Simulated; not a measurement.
# NbSeS (slab): what the fields show

```cif
data_structure
_symmetry_space_group_name_H-M 'P 1'
_symmetry_Int_Tables_number 1
_cell_length_a 3.3774
_cell_length_b 3.3774
_cell_length_c 23.9854
_cell_angle_alpha 90.000
_cell_angle_beta 90.000
_cell_angle_gamma 120.000
_cell_volume 236.94
loop_
_atom_site_label
_atom_site_type_symbol
_atom_site_fract_x
_atom_site_fract_y
_atom_site_fract_z
_atom_site_occupancy
Nb1 Nb 0.00000 0.00000 0.25995 1
S1 S 0.33333 0.66667 0.32281 1
Se1 Se 0.33333 0.66667 0.18761 1
Nb2 Nb 0.00000 0.16667 0.54023 1
S2 S 0.33333 0.83333 0.60309 1
Se2 Se 0.33333 0.83333 0.46790 1
```

Computed with an electronic-structure code, DFT PBE+D3(BJ), scalar-relativistic, plane waves, PAW.

The density is the valence pseudo-density of a PAW calculation; it isn't the true density close to the nuclei.

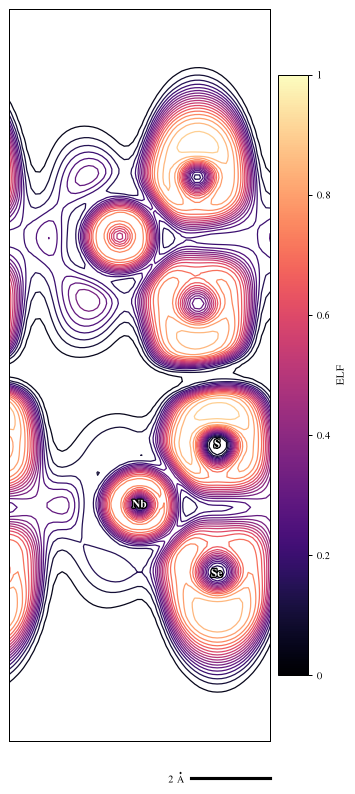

Figure 1. ELF on the (110) plane of the calculation cell, a cut from vacuum to vacuum.

Question: What does the map show?

Answer: The plane passes through Nb, S and Se nuclei.
Atoms just off the plane (Nb, 0.3 Å away, S, 0.3 Å away and Se, 0.3 Å away) can leave unmarked features too.
Nb–S (2.46 Å): the ELF peaks at about 0.85 in the valence shell of S, 0.8 Å from its nucleus, and is about 0.40 at the midpoint.
Nb–Se (2.61 Å): the ELF is about 0.50 at the midpoint.
The features right at Nb lie inside the PAW spheres, where the map follows smoothed inner orbitals and isn't to be read closely.

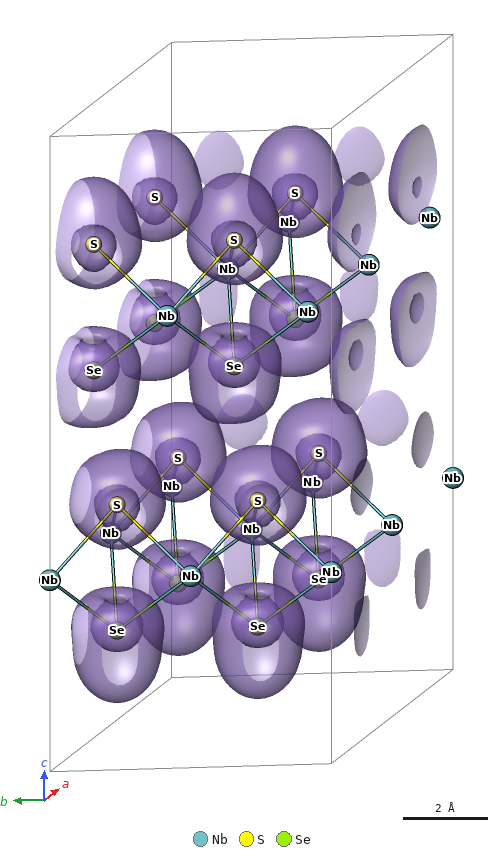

Figure 2. Isosurface of the electron localisation function at 0.7 (purple), seen at an oblique angle. Core shells and regions of very low density are left out. Sticks mark near contacts.

Question: What do the ELF domains correspond to?

Answer: At this value the surface marks out two regions wrapped around S (the valence shell of each) and two regions wrapped around Se (the valence shell of each), counted in one cell of 6 atoms. Counts are for one cell; the picture repeats the cell along the surface.

Question: Does the calculation give a band gap?

Answer: It is metallic or semimetallic at this level of theory: no gap opens.

Cost: the PBE+D3(BJ) single point behind this (6 atoms in its input) needed 26 s of wall time on one thread of AMD EPYC 9R45 (Zen 5), with a peak memory of 0.83 GiB. The command was `dft run input.yaml --threads 1 --pin off --max-ram 3072MiB --backend cpu --events-out ev --progress --plain --runs-dir out`. The host was shared, so the time is rough. The program was a development build.
